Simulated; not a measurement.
# Br on Au(110), hollow start, 2x2 cell: work function, bands and core levels

What would XPS and UPS show for Br on Au(110), hollow start, 2x2 cell? Spin–orbit coupling is left out of the bands throughout.

Method: DFT, PBE, plane-wave PAW, scalar-relativistic; PAW set soft_1, in the first sound run; inputs show where later runs differ.

## 1. The starting structure

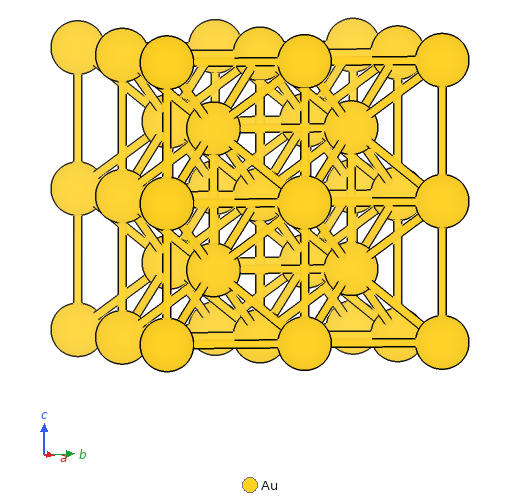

The starting structure, seen from the side, with the c axis up (gold yellow). 2×2×1 cells are drawn. Some periodic images of atoms are drawn too.

The cell holds 5 atoms: 5 Au. Its edges and angles: a = 4.160 Å, b = 2.942 Å, c = 20.883 Å, α = 90.0°, β = 90.0°, γ = 90.0°. It derives from Au. Vacuum lies along c.

## 2. The clean face

The clean face is the reference for what the added atoms change.

input.yaml

```yaml
crystal:
  lattice:
    - [4.16, 0.0, 0.0]
    - [0.0, 2.9415642097, 0.0]
    - [0.0, 0.0, 20.8831284195]
  atoms:
    - { symbol: Au, position: [0.0, 0.0, 0.640858407] }
    - { symbol: Au, position: [0.5, 0.5, 0.570429204] }
    - { symbol: Au, position: [0.0, 0.0, 0.5] }
    - { symbol: Au, position: [0.5, 0.5, 0.429570796] }
    - { symbol: Au, position: [0.0, 0.0, 0.359141593] }
kpoints:
  mp_grid: { grid: [10, 14, 1] }
scf:
  occupations: { method: fermi_dirac, width: 0.05 }
  n_extra_bands: 12
hamiltonian:
  xc: pbe
  pseudopotentials: { kind: paw, paw: { folder: soft_1 } }
output:
  forces: true
  write_potential: true
  volumetric_format: []
  dos:
    projected: true
    de: 0.05
    e_range: [-30, 12]
    method: { smearing: { sigma: 0.1, scheme: gaussian } }
efield:
  axis: 3
  dipole_correction: true
relax:
  f_tol: 0.03
  max_steps: 50
  constraints: [{ sites: [2, 3, 4] }]
```

Launch:

```console
dft run input.yaml --threads 8 --pin off --max-ram 40960MiB --backend cuda --events-out ev --progress --plain --runs-dir out
```

Numbers of over 12 decimals in the logs are rounded to 6 here.

The log of the run:

```text
The last accepted step is kept in <dir> (removed where the run ends without a failure and the disk answers)
scf.n_extra_bands = 12 over 48 filled bands (N_el = 95.0): the run solves 60 bands
Engine: dft, aarch64-unknown-linux-gnu
Pseudopotentials: kind: paw
Pseudopotential: Au, paw, valence charge 19, recommended cutoff 420 eV (normal), soft_1/Au.paw
Functional definition: PBE
  parameter kappa = 0.804
  parameter beta = 0.066725
  exchange = pbe_x(kappa = kappa, mu = beta*pi^2/3)
  correlation = pbe_c(beta = beta)
[...]
Crystal: 5 atoms, lattice volume = 255.545 Å³
Basis set: ecut = 420 eV, 4953 PW (Γ), exchange–correlation on 60×40×288 points (8 copies of the dense FFT grid, shifted against one another)
Bands: 60, of which v1, the nominal top of the filled ones, is band 48 counted from 1 (47 counted from 0)
Symmetry: 4 space group operations
k-points: 48 of 140
Non-local potential: Au, projectors of the file, l = 0: 3, l = 1: 2, l = 2: 2, l = 3: 1
PAW form: soft (Blöchl's): semilocal exchange-correlation on the pseudo side does not see the compensation charge
PAW one-centre angular grid: Au, 590 points (default); XC on 64 Gauss nodes
Initial density: superposition of atomic densities (neutral atoms: chi_scale 0, normalization atom)
Initial wavefunctions: pseudopotential atomic-orbital guess
[...]
Functional: x = pbe(κ = 0.804, μ = 0.219515), c = pbe(β = 0.066725)
SCF iter   1: F=—  HF=-65755.678516 eV  |F-HF|=—  |Δ(HF+E_count)|=         —  Δρ=3.58e-2  dr2=4.11e0  ethr=3.10e-3  p=0.000 e·Å  D=5.12e-14 V/Å  ΔV_dip=-0.00 eV  dr2_dipole=4.06e-9  V_vac-E_F(+/−)=4.36/4.36 eV  ⟨swp⟩=8.7  Hψ=12833  notcnv=0  defer=19
efield: sawtooth ramp at fractional position 0.9500 (placed from the atoms, in the widest stretch of the axis that holds none; the zero of the levels goes with the place), width 0.1000; the density the first Hamiltonian is built on has a dipole p = 0.000 e·Å; the dipole correction subtracts the counter field D = 5.12e-14 V/Å, which shifts the + side's vacuum level by -0.00 eV against the − side's; the planar-averaged density in the ramp window peaks in size at 4.8e-6 e/Å³
preconditioner: auto → LDOS  [metal: Δε(μ)=0.100 eV  Ē_g=8.682 eV  σ=0.050 eV  W_gap=0.44  n_scr=46 (ndim 8)  ℏωp=17.2 eV  f_vac=0.585  D(μ)=1.58/eV (n_scr^D=6)  β→1.0]
SCF iter   2: F=—  HF=-65755.862311 eV  |F-HF|=—  |Δ(HF+E_count)|=   1.84e-1  Δρ=3.86e-2  dr2=3.93e0  ethr=3.10e-3  p=-0.000 e·Å  D=-1.31e-5 V/Å  ΔV_dip=0.00 eV  dr2_dipole=1.95e-8  V_vac-E_F(+/−)=5.15/5.15 eV  ⟨swp⟩=3.1  Hψ=7331  notcnv=0  defer=48
[...]
SCF iter   7: F=-65754.583657 eV  HF=-65754.583656 eV  |F-HF|=5.48e-7  |Δ(HF+E_count)|=   1.83e-5  Δρ=2.32e-5  dr2=1.14e-6  ethr=2.37e-8  p=-0.000 e·Å  D=-6.62e-8 V/Å  ΔV_dip=0.00 eV  dr2_dipole=1.89e-13  V_vac-E_F(+/−)=5.01/5.01 eV  ⟨swp⟩=17.9  Hψ=27612  notcnv=0
SCF 1 converged in 7 iterations: F = -65754.583657 eV  dr2 = 1.14e-6
  greatest PAW one-centre occupation: 1.000 electrons in one spin orbital (limit 2), on the Au atom at site 1 (counted from 0), in its partial waves of l = 0
relax step   1: F+E_penalty+E_count = -65754.58365667 eV  Δ(F+E_penalty+E_count) = +0.000e0 eV  max|allowed force component| = 4.733e-1 eV/Å  Δτ_max = 0.0000 Å  (7 SCF iters, dr2 threshold 2.25e-5 eV, accepted)
[...]
iter 1 solved again at ethr=4.44e-5 eV; its pass at ethr=3.10e-3 eV (dr2=4.22e-2 eV) is discarded
SCF iter   1: F=—  HF=-65754.627781 eV  |F-HF|=—  |Δ(HF+E_count)|=         —  Δρ=3.25e-3  dr2=3.93e-2  ethr=4.44e-5  p=0.000 e·Å  D=1.03e-6 V/Å  ΔV_dip=-0.00 eV  dr2_dipole=4.57e-3  V_vac-E_F(+/−)=4.99/4.99 eV  ⟨swp⟩=2.0  Hψ=11659  notcnv=0  defer=232
efield: sawtooth ramp at fractional position 0.9500 (handed on by an earlier solve), width 0.1000; the density the first Hamiltonian is built on has a dipole p = 0.000 e·Å; the dipole correction subtracts the counter field D = 1.03e-6 V/Å, which shifts the + side's vacuum level by -0.00 eV against the − side's; the planar-averaged density in the ramp window peaks in size at 3.3e-6 e/Å³
preconditioner: auto → LDOS  [metal: Δε(μ)=0.024 eV  Ē_g=9.204 eV  σ=0.050 eV  W_gap=0.12  n_scr=46 (ndim 8)  ℏωp=17.2 eV  f_vac=0.585  D(μ)=1.61/eV (n_scr^D=6)  β→1.0]
[...]
SCF 2 converged in 5 iterations: F = -65754.623803 eV  dr2 = 2.45e-6
[...]
relax step   2: F+E_penalty+E_count = -65754.62380303 eV  Δ(F+E_penalty+E_count) = -4.015e-2 eV  max|allowed force component| = 1.107e-1 eV/Å  Δτ_max = 0.1101 Å  (5 SCF iters, dr2 threshold 1.40e-5 eV, accepted)
[...]
SCF 3 converged in 6 iterations: F = -65754.624977 eV  dr2 = 3.35e-8
relax step   3: F+E_penalty+E_count = -65754.62497690 eV  Δ(F+E_penalty+E_count) = -1.174e-3 eV  max|allowed force component| = 3.386e-2 eV/Å  Δτ_max = 0.0341 Å  (6 SCF iters, accepted)
[...]
SCF 4 converged in 5 iterations: F = -65754.625192 eV  dr2 = 2.90e-8
relax step   4: F+E_penalty+E_count = -65754.62519165 eV  Δ(F+E_penalty+E_count) = -2.147e-4 eV  max|allowed force component| = 2.934e-3 eV/Å  Δτ_max = 0.0104 Å  (5 SCF iters, accepted)
[...]
SCF converged after 5 iterations
Free energy (F): -65754.625192 eV
Harris-Foulkes:  -65754.625192 eV  (|F-HF|=5.98e-9)
Internal energy: -65754.611811 eV  (E = F + TS)
E sigma→0 (E₀):  -65754.618501 eV
Entropy (-TS):   -0.013381 eV (-2.676 meV/atom)
Fermi energy:    3.447510 eV
Dipole field:    D = 0.001093 V/Å  (p = 0.001543 e·Å, saw-weighted, corrected)
Work function:   Φ+ = 4.9766 eV   Φ− = 4.9994 eV
Levels:          The Fermi level and band energies are counted from a zero that moves with the ramp; work functions are not
--- Per-component energies (eV) ---
  E_band       = -2612.651361
  E_kinetic    = 2885.656497
  E_local      = -107930.796456  (includes V_loc(G=0)·N_el)
  E_nonlocal   = 491.576905
  E_hartree    = 52612.779926
  E_xc         = -1071.490379
  E_vxc        = -1300.176180  (∫ρ·V_xc dr)
  E_paw        = -48659.869490  (= ΣΔE_a)
  E_vpaw       = -1984.467879  (= ΣTr[D̂ρ^β])
  E_aug_tail   = 0.008198  (compensation charges beyond the density's cutoff)
  E_efield     = 0.000001  (sawtooth field / dipole correction)
  E_vefield    = -0.000539  (∫n·V_field dr)
  E_ewald      = 35917.522985
  E_smearing   = -0.013381  (= −TS)
  E_closure    = -0.000000  (closes the sum)
  Σ components = -65754.625192   (vs F -65754.625192, Δ=0.00e0)
--- Forces (eV/Å), atoms counted from 1 ---
  atom   1  Au     0.00000000     0.00000000    -0.00087449
  atom   2  Au     0.00000000     0.00000000     0.00293394
  atom   3  Au     0.00000000     0.00000000    -0.08888626
  atom   4  Au     0.00000000     0.00000000    -0.34396417
  atom   5  Au     0.00000000     0.00000000     0.43081514
  max |Σ_I F_I| component: 2.42e-5 eV/Å
--- Band table (eV; the first three rows and the last of 48) ---
  k-point 0: bands = [... 44 lower, 1.4925, 1.6441, 1.9057, 2.1914, 4.0688, 6.0144, 6.7851, 8.2466, ... 8 higher]
  k-point 1: bands = [... 44 lower, 1.4408, 1.7169, 1.8054, 2.2424, 4.1859, 6.3114, 6.8847, 8.3375, ... 8 higher]
  k-point 2: bands = [... 44 lower, 1.3585, 1.5487, 1.8659, 2.3911, 4.5147, 7.0819, 7.1571, 8.5546, ... 8 higher]
  k-point 47: bands = [... 44 lower, 1.8639, 4.0225, 4.2314, 6.3597, 6.4232, 6.4845, 6.5900, 6.7788, ... 8 higher]
--- Relaxed structure (4 steps of the walk, 4 accepted, 0 SCFs on fresh bases) ---
  F+E_penalty+E_count = -65754.62519165 eV   max|allowed force component| = 2.934e-3 eV/Å
  atoms:
    - { symbol: Au, position: [0.0, 0.0, 0.637089] }
    - { symbol: Au, position: [0.5, 0.5, 0.575445] }
    - { symbol: Au, position: [0.0, 0.0, 0.500000] }
    - { symbol: Au, position: [0.5, 0.5, 0.429571] }
    - { symbol: Au, position: [0.0, 0.0, 0.359142] }
```

Run time: 3.7 s. Hardware: 1 × NVIDIA GB200 with 8 threads of Arm Neoverse V2, shared host; peak memory 1.3 GiB; 6.3 s of CPU time.

The steps of the relaxation:

```tsv
step	energy less that of the first step (eV)	largest force component (eV/Å)
1	0.0000	0.4733
2	-0.0401	0.1107
3	-0.0413	0.0339
4	-0.0415	0.0029
```

The run keeps the 4 symmetry operations that it works with, so distortions that break them were not tested.

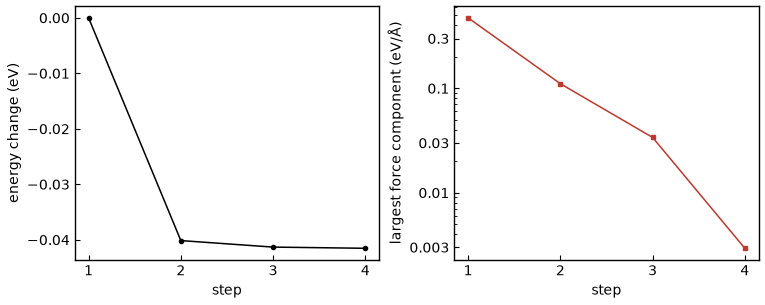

Energy and largest force along the relaxation.

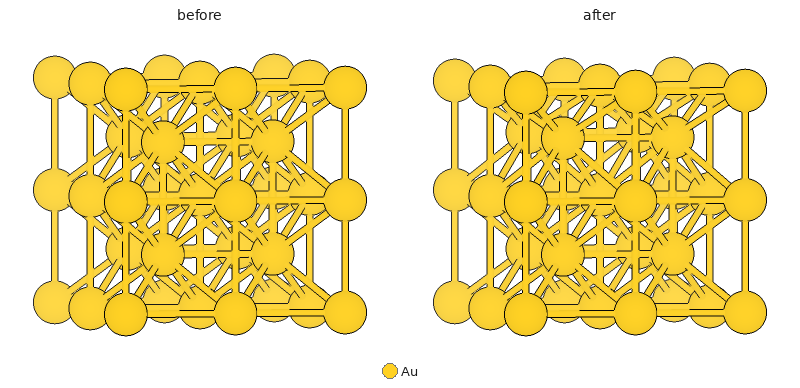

Before and after, at one scale.

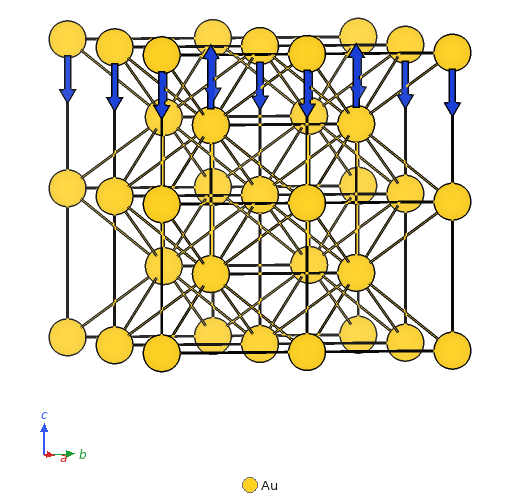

Displacements in the relaxation, exaggerated; the longest in the cell stands for 0.10 Å. 2×2×1 cells are drawn. Some periodic images of atoms are drawn too.

The atoms that moved most (Å):

```tsv
atom	dx	dy	dz	length
Au2	0.000	0.000	0.105	0.105
Au1	0.000	0.000	-0.079	0.079
```

Numbers from this step:

```
free energy                                    : -65754.6252 eV
energy at zero smearing                        : -65754.6185 eV
smearing term TS                               : 0.01338 eV
Fermi energy                                   : 3.448 eV
symmetry operations                            : 4
zero of energy                                 : Fermi level
share of occupied states in no projected shell : 0.011 of the occupied states in the window
DOS at the Fermi level                         : 1.649 states/eV/cell
work function, upper face                      : 4.976 eV
work function, lower face                      : 5.000 eV
```

This run's widths, added to any smearing of the DOS itself: Gaussian 0.1 eV, Lorentzian 0.1 eV plus 0.05 an eV of depth. The intensity by binding energy, zero at the Fermi level; values in % of the maximum within 13 eV:

```tsv
binding energy (eV)	21.2 eV	40.8 eV	600 eV	1486.7 eV	8047.8 eV
-1	0.898	0.840	0.920	0.925	0.961
0	3.48	3.00	3.89	3.84	4.81
1	12.4	11.5	13.3	13.2	15.1
2	98.7	97.2	99.0	99.2	99.5
3	84.5	83.3	85.1	85.6	86.6
4	80.1	73.0	81.5	82.7	83.7
5	54.0	46.5	55.6	56.2	57.2
6	28.3	21.8	30.3	30.9	33.3
7	4.43	3.57	5.17	5.09	6.60
8	1.52	1.23	1.91	1.84	2.71
9	0.767	0.654	0.844	0.842	0.989
10	0.492	0.427	0.522	0.525	0.575
```

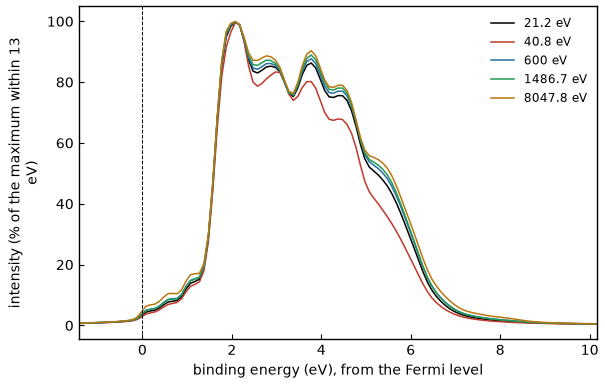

Intensity, plotted against binding energy.

Maxima picked by a test of local sharpness, so broad peaks and shoulders can be missing; peaks within 0.45 eV of a curve's cut are left out. Valence peaks, by row:

```tsv
photon energy (eV)	binding energy (eV)	height (% of the maximum within 13 eV)	main shell	its share (%)
21.2	4.45	75.73	Au 5d	99.74
21.2	3.75	86.37	Au 5d	99.73
21.2	2.85	85.27	Au 5d	99.81
21.2	2.1	100	Au 5d	99.87
40.8	4.4	67.99	Au 5d	99.97
40.8	3.75	80.42	Au 5d	99.97
40.8	3	83.55	Au 5d	99.98
40.8	2.1	100	Au 5d	99.99
600	4.45	77.2	Au 5d	99.17
600	3.75	87.75	Au 5d	99.24
600	2.8	86.22	Au 5d	99.41
600	2.1	100	Au 5d	99.61
1487	4.45	78.22	Au 5d	99.36
1487	3.75	88.95	Au 5d	99.4
1487	2.8	87.35	Au 5d	99.55
1487	2.1	100	Au 5d	99.69
8048	4.45	79.15	Au 5d	97.87
8048	3.75	90.37	Au 5d	98.03
8048	2.8	88.69	Au 5d	98.53
8048	2.1	100	Au 5d	98.98
```

The planar mean, electrostatic potential oscillates, so the rows of the table below give means over windows of 2 Å about each position, cut where the curve ends. Its maxima inside the range that stand out by 2 % of the span (Å: eV): 8.3: -6.19, 9.7: -6.49, 11.2: -5.07. Its minima: 7.5: -7.96, 9.0: -8.59, 10.4: -8.57, 12.6: -8.99.

From the Fermi level. Planar mean, electrostatic potential against z; means over each step:

```tsv
z (Å)	planar mean, electrostatic potential (eV)
0	4.99
2	5.00
4	4.99
6	3.16
8	-7.07
10	-7.54
12	-7.73
14	-1.81
16	4.91
18	4.98
20	4.98
```

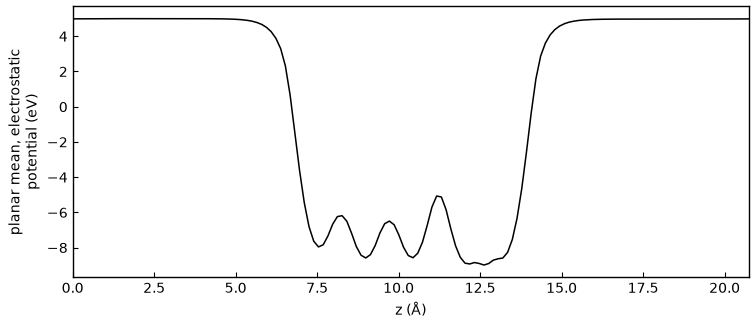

Planar mean, electrostatic potential, plotted against z.

Recipe: projected DOS times atomic cross section and asymmetry factor (unpolarised light, 90° from the beam), occupied states only, Fermi edge at 300 K, a Lorentzian width of 0.1 eV growing by 0.05 eV per eV of binding energy, and a resolution of 0.1 eV. Each atom is damped by exp[−depth/(λ cos θ)], θ = 75° from the normal, λ from the universal curve. Curves are cut 10 eV under the photon energy, above any shell that the free atom's threshold puts out of reach, or at the lower edge of the window: 10.2 eV at 21.2 eV, 10.2 eV at 40.8 eV, 10.2 eV at 600 eV, 10.2 eV at 1486.7 eV and 10.2 eV at 8047.8 eV. Matrix elements of the solid and inelastic losses aren't modelled, nor non-dipole terms, which matter above 3 keV.

How the area divides among the shells (%):

```tsv
shell	21.2 eV	40.8 eV	600 eV	1486.7 eV	8047.8 eV
Au 6s	0.3	0.0	1.8	1.4	4.5
Au 5d	99.5	100.0	98.2	98.6	95.4
```

At the Fermi level the DOS is 1.65 states/eV a cell.

(Part 1 of 5 ends here.)

[Logs are printed without paths, hosts, clocks, repeated set-up lines and the standing remarks that a program may print on its own settings, such as how far it seeks lower states.]

[Hosts, paths, dates, database ids (printed as entryN), source tags and the programs' standing remarks are cut or masked in the printed files.]

[Maps of the electrostatic potential energy from the program leave out the sawtooth potential of an applied field or a dipole correction, so their vacuum need not be flat; work functions include it.]
